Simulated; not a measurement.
## Bi$_{5}$Au: density-of-states calculation

- system: Bi$_{5}$Au (P1, 12 atoms in the cell)
- method: DFT PBE, scalar-relativistic, plane waves, PAW, no spin polarisation

The structure was built on a prototype by a generator; it need not be a known phase. It belongs to a series of runs on one base structure; here: elements placed on the bcc lattice with unlike neighbours, relaxed in part. Figures and captions count atoms from 1; the log counts them from 0 in places.

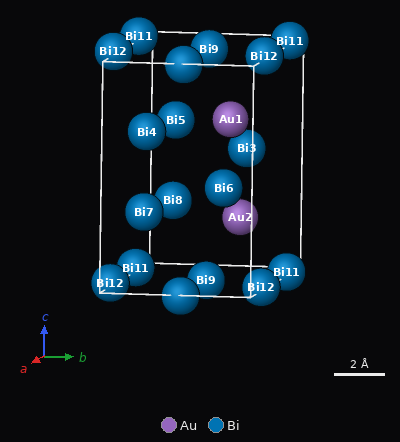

*The input geometry (spheres-only view of the cell of the calculation, seen slightly off an axis; atoms are numbered from 1 in the order of the input). An atom can appear more than once, as a periodic image.*

**Input file**
```yaml
crystal:
  lattice:
    - [-4.541976, -3.521978, 3.003622]
    - [-4.447442, 2.758624, -3.660216]
    - [1.139077, -6.479085, -6.789616]
  atoms:
    - { symbol: Au, position: [0.799140519, 0.7849034924, 0.7401648545] }
    - { symbol: Au, position: [0.3654292286, 0.7160972921, 0.2592988899] }
    - { symbol: Bi, position: [0.3222329559, 0.7388432525, 0.5514874207] }
    - { symbol: Bi, position: [0.8188186767, 0.2367304867, 0.6792808002] }
    - { symbol: Bi, position: [0.3245380297, 0.2668350184, 0.6657642237] }
    - { symbol: Bi, position: [0.8436991988, 0.7603975243, 0.4483466183] }
    - { symbol: Bi, position: [0.8392562995, 0.2338542691, 0.3340147505] }
    - { symbol: Bi, position: [0.3444309771, 0.2624924327, 0.3206963426] }
    - { symbol: Bi, position: [0.3857353015, 0.5021390684, 0.9852297906] }
    - { symbol: Bi, position: [0.8860235735, 0.4986685273, 0.9824524998] }
    - { symbol: Bi, position: [0.2780341203, 0.9993267824, 0.0167191234] }
    - { symbol: Bi, position: [0.7782980853, 0.9964372465, 0.0152595997] }
basis:
  ecutwfc: 420
kpoints:
  mp_grid: { grid: [5, 5, 4] }
hamiltonian:
  xc: pbe
scf:
  occupations: { method: gaussian, width: 0.02 }
  n_extra_bands: 8
output:
  forces: true
  stress: true
  eigenvalues: true
  populations: true
  dos:
    method: { smearing: { sigma: 0.1, scheme: gaussian } }
    projected: true
    de: 0.02
```

Launched with:
```bash
dft run input.yaml --threads 4 --pin off --max-ram 9216MiB --backend cpu --events-out ev --progress --plain --runs-dir out
```

**Log**
```
scf.n_extra_bands = 8 over 94 filled bands (N_el = 188.0): the run solves 102 bands
Engine: dft, x86_64-unknown-linux-gnu
Pseudopotentials: kind: paw
Pseudopotential: Au, paw, valence charge 19, recommended cutoff 420 eV (normal), Au.paw
Pseudopotential: Bi, paw, valence charge 15, recommended cutoff 420 eV (normal), Bi.paw
Functional definition: PBE
  parameter kappa = 0.804
  parameter beta = 0.06672455060314922
  exchange = pbe_x(kappa = kappa, mu = beta*pi^2/3)
  correlation = pbe_c(beta = beta)
Crystal: 12 atoms, lattice volume = 390.931 Å³
Basis set: ecut = 420 eV, 7637 PW (Γ), exchange–correlation on 90×90×128 points (8 copies of the dense FFT grid, shifted against one another)
Bands: 102, of which v1, the nominal top of the filled ones, is band 94 counted from 1 (93 counted from 0)
Symmetry: 1 space group operations
Space group: P1 (ITA 1), of the structure as read, at distance tolerance 7.3e-5 Å
k-points: 51 of 100 (time reversal used)
Non-local potential: Au, projectors of the file, l = 0: 3, l = 1: 2, l = 2: 2, l = 3: 1
Non-local potential: Bi, projectors of the file, l = 0: 2, l = 1: 2, l = 2: 2, l = 3: 2
PAW form: soft (Blöchl's): semilocal exchange-correlation on the pseudo side does not see the compensation charge
PAW one-centre angular grid: Au, 590 points (default); XC on 64 Gauss nodes
PAW one-centre angular grid: Bi, 590 points (default); XC on 64 Gauss nodes
Initial density: superposition of atomic densities (neutral atoms: chi_scale 0, normalization atom), corrected by the library's trained network
Initial wavefunctions: pseudopotential atomic-orbital guess
Functional: x = pbe(κ = 0.804, μ = 0.2195149727645171), c = pbe(β = 0.06672455060314922)
SCF iter   1: F=—  HF=-150263.238246 eV  |F-HF|=—  |Δ(HF+E_count)|=         —  Δρ=2.02e-3  dr2=2.45e-2  ethr=1.77e-3  ⟨swp⟩=6.4  Hψ=20328  notcnv=0  defer=3
preconditioner: auto → Kerker (q_TF=auto, 2.415 Å⁻¹)  [metal: Δε(μ)=0.006 eV  Ē_g=16.720 eV  σ=0.020 eV  W_gap=0.18  n_scr=100 (ndim 8)  ℏωp=24.6 eV  f_vac=0.005  D(μ)=11.32/eV (n_scr^D=80)]
SCF iter   2: F=—  HF=-150263.239301 eV  |F-HF|=—  |Δ(HF+E_count)|=   1.06e-3  Δρ=1.25e-3  dr2=1.03e-2  ethr=1.30e-5  ⟨swp⟩=2.5  Hψ=9278  notcnv=0  defer=115
SCF iter   3: F=—  HF=-150263.237186 eV  |F-HF|=—  |Δ(HF+E_count)|=   2.11e-3  Δρ=2.35e-4  dr2=4.25e-4  ethr=5.48e-6  ⟨swp⟩=2.0  Hψ=7156  notcnv=0  defer=115
SCF iter   4: F=—  HF=-150263.237169 eV  |F-HF|=—  |Δ(HF+E_count)|=   1.68e-5  Δρ=1.18e-4  dr2=7.92e-5  ethr=2.26e-7  ⟨swp⟩=2.7  Hψ=9833  notcnv=0  defer=115
SCF iter   5: F=—  HF=-150263.237288 eV  |F-HF|=—  |Δ(HF+E_count)|=   1.19e-4  Δρ=4.09e-5  dr2=1.30e-5  ethr=4.21e-8  ⟨swp⟩=2.0  Hψ=9810  notcnv=0  defer=115
SCF iter   6: F=—  HF=-150263.237289 eV  |F-HF|=—  |Δ(HF+E_count)|=   8.48e-7  Δρ=1.47e-5  dr2=2.26e-6  ethr=6.93e-9  ⟨swp⟩=2.0  Hψ=9763  notcnv=0  defer=115
SCF iter   7: F=—  HF=-150263.237289 eV  |F-HF|=—  |Δ(HF+E_count)|=   2.64e-7  Δρ=6.52e-6  dr2=5.46e-7  ethr=1.20e-9  ⟨swp⟩=2.0  Hψ=6629  notcnv=0  defer=115
SCF iter   8: F=-150263.237289 eV  HF=-150263.237289 eV  |F-HF|=1.04e-8  |Δ(HF+E_count)|=   4.59e-8  Δρ=2.23e-6  dr2=5.62e-8  ethr=5.32e-11  ⟨swp⟩=8.8  Hψ=26048  notcnv=0
SCF 1 converged in 8 iterations: F = -150263.237289 eV  dr2 = 5.62e-8
  greatest PAW one-centre occupation: 1.000 electrons in one spin orbital (limit 2), on the Au atom at site 1 (counted from 0), in its partial waves of l = 0
```

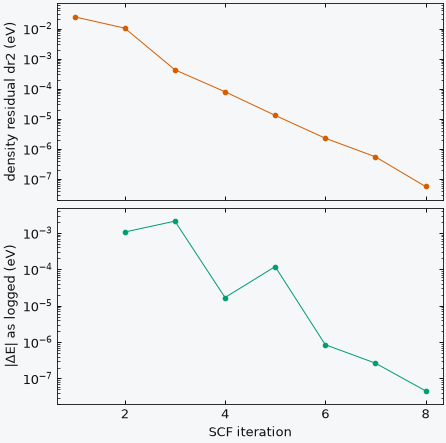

*Convergence of the self-consistent field: density residual dr2 and size of the energy change against the SCF iteration.*

The residual falls at every step.

```
SCF converged after 8 iterations
Free energy (F): -150263.237289 eV
Harris-Foulkes:  -150263.237289 eV  (|F-HF|=1.04e-8)
Internal energy: -150263.234895 eV  (E = F + TS)
E sigma→0 (E₀):  -150263.236092 eV
Entropy (-TS):   -0.002395 eV (-0.200 meV/atom)
Fermi energy:    10.503973 eV
--- Per-component energies (eV) ---
  E_band       = -1773.863400
  E_kinetic    = 4229.091862
  E_local      = -20919.903326  (includes V_loc(G=0)·N_el)
  E_nonlocal   = 5744.282533
  E_hartree    = 7373.574940
  E_xc         = -1966.804374
  E_vxc        = -1989.867842  (∫ρ·V_xc dr)
  E_paw        = -126044.711457  (= ΣΔE_a)
  E_vpaw       = -3584.604932  (= ΣTr[D̂ρ^β])
  E_aug_tail   = -0.001486  (compensation charges beyond the density's cutoff)
  E_ewald      = -18678.763586
  E_smearing   = -0.002395  (= −TS)
  E_closure    = -0.000000  (closes the sum)
  Σ components = -150263.237289   (vs F -150263.237289, Δ=0.00e0)
--- Forces (eV/Å), atoms counted from 1 ---
  atom   1  Au     0.04004993    -0.07599869    -0.02796192
  atom   2  Au    -0.02091876     0.04680596     0.01699198
  atom   3  Bi    -0.01932429    -0.09980491    -0.14310572
  atom   4  Bi     0.03783609     0.00844657    -0.12086581
  atom   5  Bi     0.03839630    -0.11405561    -0.02333680
  atom   6  Bi     0.01209708     0.11271246     0.14158596
  atom   7  Bi    -0.03265226     0.10432145     0.03011312
  atom   8  Bi    -0.05179117     0.00473583     0.11985640
  atom   9  Bi    -0.06774178     0.13274469    -0.08297055
  atom  10  Bi    -0.05999083     0.07768890    -0.04925397
  atom  11  Bi     0.05021990    -0.06707780     0.04781215
  atom  12  Bi     0.07381890    -0.13052076     0.09113569
  max |Σ_I F_I| component: 1.91e-6 eV/Å
--- Stress (GPa, compression-positive) ---
        0.445061       0.738291      -0.865587
        0.738291       0.340957      -0.293430
       -0.865587      -0.293430       0.056940
  P = ⅓ Tr σ = 0.2810 GPa (2.810 kbar)
--- Band table (eV; the first three rows and the last of 51) ---
  k-point 0: bands = ["-94.8977", "-94.8961", "-46.4674", "-46.4673", "-46.3678", "-46.3644", "-46.1822", "-46.1808", "-12.4978", "-12.4683", "-12.4505", "-12.4380", "-12.4211", "-12.4140", "-12.4063", "-12.4035", "-12.3929", "-12.3920", "-12.3795", "-12.3713", "-12.3703", "-12.3653", "-12.3635", "-12.3600", "-12.3534", "-12.3415", "-12.3310", "-12.3266", "-12.3229", "-12.2881", "-12.2778", "-12.2764", "-12.2462", "-12.2453", "-12.2371", "-12.2361", "-12.2323", "-12.2314", "-12.2278", "-12.2192", "-12.2115", "-12.2078", "-12.2039", "-12.1999", "-12.1994", "-12.1831", "-12.1628", "-12.1544", "-12.1515", "-12.1478", "-12.1391", "-12.1373", "-12.1325", "-12.1235", "-12.1215", "-12.1066", "-12.0639", "-12.0629", "-2.4332", "-1.4857", "-0.7347", "-0.5110", "-0.2722", "0.0415", "0.4316", "1.2449", "1.5338", "1.6866", "5.2917", "5.6851", "5.7809", "5.8145", "5.8746", "6.1988", "6.5387", "6.5474", "6.5908", "6.6045", "6.6808", "6.7523", "6.8861", "7.2037", "7.4358", "7.4479", "7.6786", "7.8913", "8.1341", "8.2173", "8.2660", "8.4163", "8.6482", "9.0756", "9.6121", "10.0120", "10.0962", "11.8159", "12.0297", "12.2706", "12.2985", "12.6757", "12.7945", "13.4194"]
  k-point 1: bands = ["-94.8977", "-94.8961", "-46.4674", "-46.4673", "-46.3678", "-46.3644", "-46.1822", "-46.1808", "-12.4960", "-12.4724", "-12.4482", "-12.4395", "-12.4236", "-12.4170", "-12.4060", "-12.4036", "-12.3945", "-12.3906", "-12.3811", "-12.3762", "-12.3693", "-12.3637", "-12.3598", "-12.3544", "-12.3491", "-12.3394", "-12.3313", "-12.3267", "-12.3225", "-12.2900", "-12.2779", "-12.2769", "-12.2458", "-12.2429", "-12.2368", "-12.2362", "-12.2323", "-12.2316", "-12.2282", "-12.2197", "-12.2133", "-12.2075", "-12.2056", "-12.2001", "-12.1994", "-12.1831", "-12.1630", "-12.1540", "-12.1499", "-12.1478", "-12.1395", "-12.1378", "-12.1325", "-12.1303", "-12.1191", "-12.1059", "-12.0644", "-12.0612", "-2.3550", "-1.7148", "-0.5467", "-0.4463", "-0.2543", "0.0289", "0.2174", "1.3911", "1.5726", "1.6879", "5.2030", "5.7149", "5.7619", "5.9069", "5.9760", "6.2251", "6.2894", "6.5200", "6.5768", "6.6348", "6.6745", "6.7236", "6.8049", "6.9258", "7.0824", "7.4982", "7.8477", "8.0330", "8.1534", "8.1832", "8.3794", "8.5823", "8.7523", "9.2741", "9.5630", "9.7898", "10.9470", "11.4123", "11.6357", "12.1525", "12.3979", "12.8109", "13.2518", "13.4474"]
  k-point 2: bands = ["-94.8977", "-94.8961", "-46.4674", "-46.4673", "-46.3678", "-46.3644", "-46.1822", "-46.1808", "-12.4935", "-12.4771", "-12.4455", "-12.4412", "-12.4260", "-12.4196", "-12.4058", "-12.4037", "-12.3953", "-12.3874", "-12.3857", "-12.3777", "-12.3697", "-12.3628", "-12.3567", "-12.3505", "-12.3448", "-12.3363", "-12.3316", "-12.3268", "-12.3218", "-12.2921", "-12.2780", "-12.2776", "-12.2451", "-12.2396", "-12.2382", "-12.2344", "-12.2333", "-12.2318", "-12.2288", "-12.2204", "-12.2145", "-12.2082", "-12.2067", "-12.2000", "-12.1992", "-12.1831", "-12.1625", "-12.1542", "-12.1480", "-12.1476", "-12.1398", "-12.1394", "-12.1348", "-12.1322", "-12.1182", "-12.1053", "-12.0645", "-12.0600", "-2.2063", "-1.9695", "-0.3945", "-0.3746", "-0.1380", "-0.0945", "0.0380", "1.4608", "1.6616", "1.6790", "5.2116", "5.6951", "5.7530", "5.8798", "6.0321", "6.0853", "6.2298", "6.4735", "6.5123", "6.5531", "6.7019", "6.7045", "6.8604", "6.8683", "6.9551", "7.6427", "7.9772", "8.0536", "8.1251", "8.1818", "8.3110", "8.4676", "8.8416", "9.3630", "9.5669", "10.1794", "11.2645", "11.5106", "11.8896", "11.9329", "12.1011", "12.4578", "13.2870", "13.3661"]
  k-point 50: bands = ["-94.8977", "-94.8961", "-46.4674", "-46.4673", "-46.3678", "-46.3644", "-46.1822", "-46.1808", "-12.4384", "-12.4348", "-12.4245", "-12.4191", "-12.4084", "-12.4031", "-12.3875", "-12.3808", "-12.3721", "-12.3648", "-12.3633", "-12.3584", "-12.3571", "-12.3559", "-12.3406", "-12.3371", "-12.3290", "-12.3268", "-12.3219", "-12.3121", "-12.3104", "-12.3067", "-12.2865", "-12.2688", "-12.2673", "-12.2638", "-12.2595", "-12.2515", "-12.2485", "-12.2405", "-12.2377", "-12.2320", "-12.2256", "-12.2184", "-12.2170", "-12.2155", "-12.1950", "-12.1927", "-12.1835", "-12.1720", "-12.1564", "-12.1549", "-12.1496", "-12.1483", "-12.1474", "-12.1427", "-12.1417", "-12.1282", "-12.1087", "-12.0943", "-1.7638", "-1.2146", "-1.0640", "-0.7304", "-0.0864", "-0.0074", "0.3027", "0.4854", "0.6141", "0.9456", "5.6938", "5.7867", "5.9381", "5.9887", "6.2850", "6.3346", "6.4551", "6.5735", "6.6325", "6.6610", "6.8361", "7.0244", "7.4282", "7.5201", "7.6005", "7.8663", "8.0449", "8.2678", "8.4724", "9.1701", "9.3624", "9.6096", "9.7668", "9.9608", "10.0354", "10.3653", "10.4660", "10.7095", "10.9721", "11.0684", "11.5071", "12.0081", "12.2779", "12.5937"]
--- Löwdin populations: 12 sites ---
  site symbol       q [e]
     0     Au     18.7021
     1     Au     18.7023
     2     Bi     15.0403
     3     Bi     14.9501
     4     Bi     15.0085
     5     Bi     15.0405
     6     Bi     15.0087
     7     Bi     14.9498
     8     Bi     14.9887
     9     Bi     15.0386
    10     Bi     15.0386
    11     Bi     14.9896
  spilling = 0.002884 (of n_electrons = 188.000000)
```

**File populations.tsv**
```
# site	symbol	l	j	q
# orbitals = lowdin
# n_electrons = 188.000000
# spilling = 0.002884
0	Au	0_5S	-	1.991420
0	Au	0_6S	-	1.009152
0	Au	1_5P	-	5.996593
0	Au	2_5D	-	9.704920
1	Au	0_5S	-	1.991433
1	Au	0_6S	-	1.009159
1	Au	1_5P	-	5.996627
1	Au	2_5D	-	9.705128
2	Bi	0_6S	-	1.923950
2	Bi	1_6P	-	3.118656
2	Bi	2_5D	-	9.997701
3	Bi	0_6S	-	1.929578
3	Bi	1_6P	-	3.022698
3	Bi	2_5D	-	9.997781
4	Bi	0_6S	-	1.904891
4	Bi	1_6P	-	3.106497
4	Bi	2_5D	-	9.997097
5	Bi	0_6S	-	1.924164
5	Bi	1_6P	-	3.118660
5	Bi	2_5D	-	9.997713
6	Bi	0_6S	-	1.905172
6	Bi	1_6P	-	3.106413
6	Bi	2_5D	-	9.997110
7	Bi	0_6S	-	1.930075
7	Bi	1_6P	-	3.021891
7	Bi	2_5D	-	9.997798
8	Bi	0_6S	-	1.917272
8	Bi	1_6P	-	3.074113
8	Bi	2_5D	-	9.997307
9	Bi	0_6S	-	1.917060
9	Bi	1_6P	-	3.124385
9	Bi	2_5D	-	9.997189
10	Bi	0_6S	-	1.916994
10	Bi	1_6P	-	3.124454
10	Bi	2_5D	-	9.997187
11	Bi	0_6S	-	1.917457
11	Bi	1_6P	-	3.074790
11	Bi	2_5D	-	9.997316
```

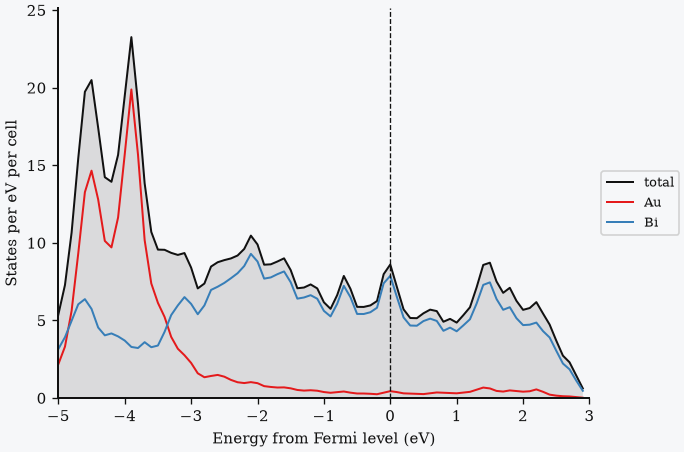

*Density of states (projected on Löwdin-orthogonalised atomic shells), with energies from the Fermi level.*

There are states at the Fermi level: a metal at this level of theory.

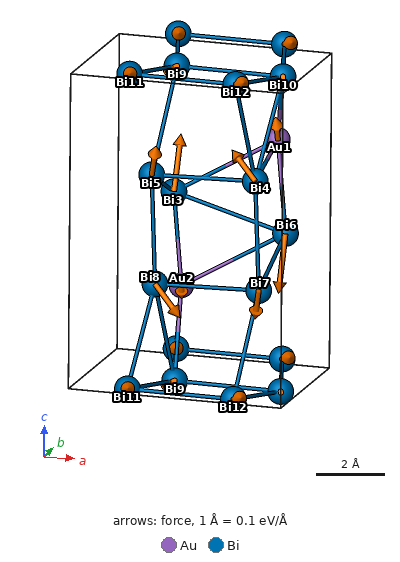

*Forces on the atoms as orange arrows (ball-and-stick view of the cell of the calculation, seen slightly off an axis; atoms are numbered from 1 in the order of the input).*

The largest act on Bi3, Bi6, Bi12 (0.18 eV/Å); Bi9 (0.17 eV/Å); Bi4, Bi8 (0.13 eV/Å); Bi5 (0.12 eV/Å), among others. The geometry is not a stationary point of this energy.

**Key numbers**

- outcome: converged
- space group (tolerance 0.01 Å): P1 (1)
- electrons treated: 188
- free energy: −150263.2373 eV
- Fermi energy: 10.504 eV
- gap on the k-point mesh: none (metallic)
- pressure: 0.28 GPa
- largest force (length of the vector): 0.181 eV/Å
- hardware: 4 threads of Intel Xeon (Granite Rapids), 32 GiB of memory available, shared host
- wall time: 39 s (CPU time 2.6 min)
- peak memory: 2 GiB

**Notes**

Spin–orbit coupling is left out, which matters for Au and Bi.
